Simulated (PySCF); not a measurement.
**C$_{2}$H$_{11}$NSi$_{2}$ (SMILES CN[SiH2][SiH2]C): density, localisation and related maps**

```xyz
16

C    -2.7686    0.0325    0.2022
N    -1.3367    0.1843    0.2753
Si   -0.3338    0.2846   -1.1214
Si    1.8415    0.4743   -0.3912
C     2.3126   -0.8341    0.9058
H    -3.0090   -0.5733   -0.6681
H    -3.1445   -0.4732    1.0946
H    -3.2892    0.9917    0.1026
H    -1.0647    0.6953    1.1014
H    -0.7138    1.3866   -2.0340
H    -0.6577   -0.9405   -1.8701
H     2.7662    0.3204   -1.5238
H     2.1649    1.7867    0.1963
H     3.3499   -0.7375    1.2142
H     1.6960   -0.7516    1.7966
H     2.1792   -1.8372    0.5106
```

Geometry: GFN2-xTB.

Theory: CAM-B3LYP/def2-SVPD, SCF density, gas phase in PySCF 2.14.0.

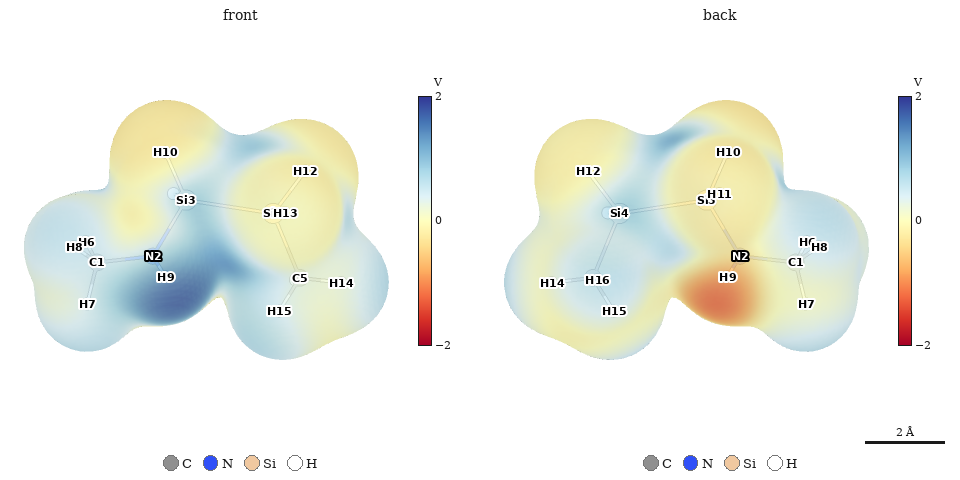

Figure 1. The molecular electrostatic potential painted on the density surface at 0.002 e/bohr³, seen from the front and from behind; the colour scale runs from red (negative) to blue (positive).

> Where is the surface potential most negative and most positive?

The most negative region (about −1.0 V) lies over N2, the most positive (about +1.6 V) over H9. N2 is a likely acceptor of a hydrogen bond.

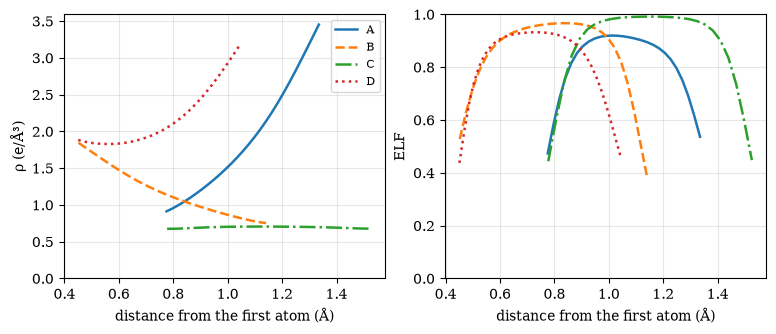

Figure 2. Electron density and ELF along straight lines between neighbouring atoms. The curves leave out the atomic cores.

> Which curve belongs to which contact (C–N, C–Si, Si–N and Si–Si)? The first atom named is at distance zero.

Curve A: Si–N (1.72 Å): ρ at the midpoint is about 1.1 e/Å³; the ELF peaks at about 0.90 between the atoms (a polar covalent bond). Curve B: C–Si (1.90 Å): ρ at the midpoint is about 0.92 e/Å³; the ELF peaks at about 0.95 between the atoms, as expected for a covalent bond. Curve C: Si–Si (2.30 Å): the density is about 0.71 e/Å³ at the midpoint; the ELF peaks at about 1 between the atoms (a covalent bond). Curve D: C–N (1.44 Å): ρ is about 1.9 e/Å³ halfway; the ELF peaks at about 0.95 between the atoms; a shared electron pair.

Timing: the TDDFT CAM-B3LYP/def2-SVPD run behind this (16 atoms in its input) needed 35 s of wall time on one thread of Arm Neoverse V1, with a peak memory of 0.89 GiB. The host was shared with other jobs.
